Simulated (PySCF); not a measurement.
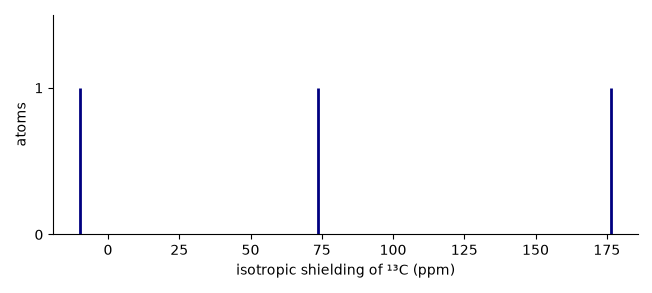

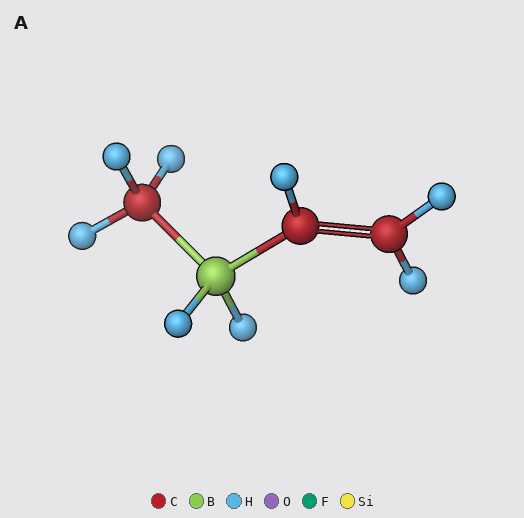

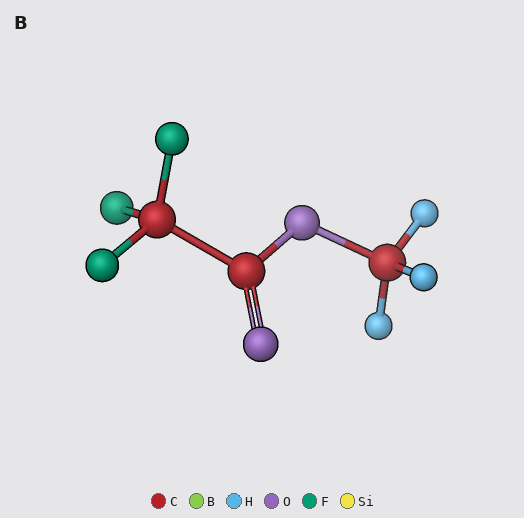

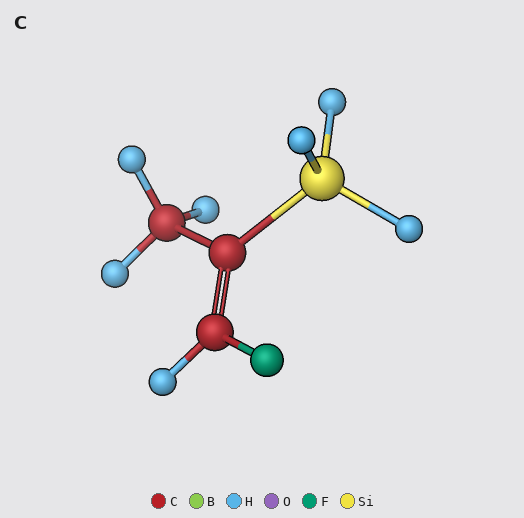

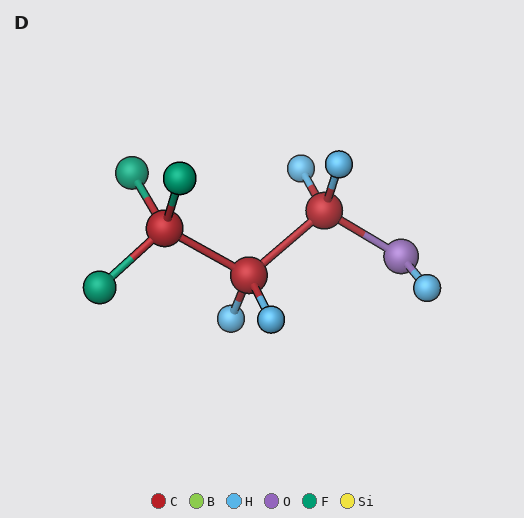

The sticks are computed shieldings of one of the molecules, for one fixed geometry (PBE0-D3(BJ)/def2-SVP) with near-equal lines merged to their mean. Low shielding means a high chemical shift. Method: GIAO PBE0/pcSseg-2 NMR shielding, non-relativistic, gas phase (PySCF 2.14.0).

> Which molecule gives this pattern?

A, `C=C[BH2-]C`. Its 3 C atoms give lines at −9.9, 73.7, 176.5 ppm.

Time and hardware: 4 timed runs behind this (PBE0/pcSseg-2 NMR shielding; inputs of 11 to 12 atoms) took 22 to 59 s of wall time each, on one thread (processor not recorded).
